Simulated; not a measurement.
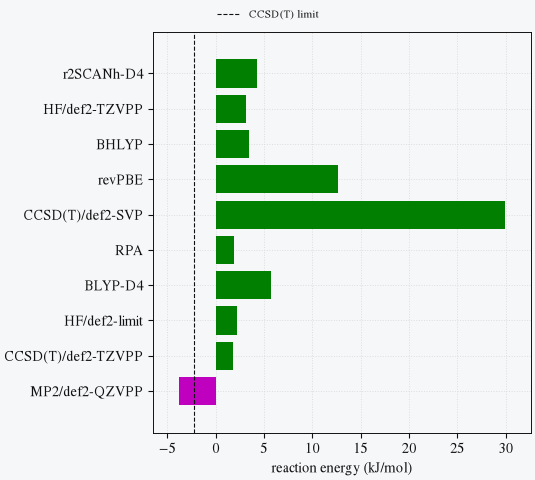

Electronic reaction energy of C₂H₇FSi (C[SiH2]CF) + CH₄BNO (OB1CN1) → C₂H₇FOSi (C[SiH](O)CF) + CH₄BN (B1CN1) (SMILES in brackets) at several levels (functionals in def2-TZVPP unless a basis is named), isolated molecules at PBE0-D4 triple-zeta geometries, minima by their frequencies, no zero-point or thermal terms. The line is frozen-core CCSD(T) at the basis limit (MP2 extrapolated from triple and quadruple zeta, plus CCSD(T) less MP2 in a smaller set). RPA holds a correlation term that converges slowly with the basis, so part of the distance to the limit is basis error. No dispersion term is added to BHLYP and revPBE. The distance of CCSD(T)/def2-SVP, CCSD(T)/def2-TZVPP and MP2/def2-QZVPP to the limit includes basis error. The limit lies 4.1 kJ/mol from CCSD(T)/def2-TZVPP, so the line itself is uncertain by a part of that.

### What do zero-point energy and temperature add?

Zero-point change −1.6 kJ/mol; at 298.15 K and 1 bar the CCSD(T) limit plus thermal terms gives an enthalpy of reaction of −2.4 and a free energy of −4.5 kJ/mol (harmonic PBE0-D4 modes, ideal gas).

### Give the values.

```tsv
level	kJ/mol	less CCSD(T) limit
r2SCANh-D4	4.3	6.6
HF/def2-TZVPP	3.1	5.4
BHLYP	3.5	5.7
revPBE	12.6	14.9
CCSD(T)/def2-SVP	30.0	32.2
RPA	1.9	4.1
BLYP-D4	5.7	8.0
HF/def2-limit	2.2	4.5
CCSD(T)/def2-TZVPP	1.8	4.1
MP2/def2-QZVPP	−3.8	−1.5
CCSD(T) limit	−2.3	0.0
```

Note: one conformer of each flexible molecule.
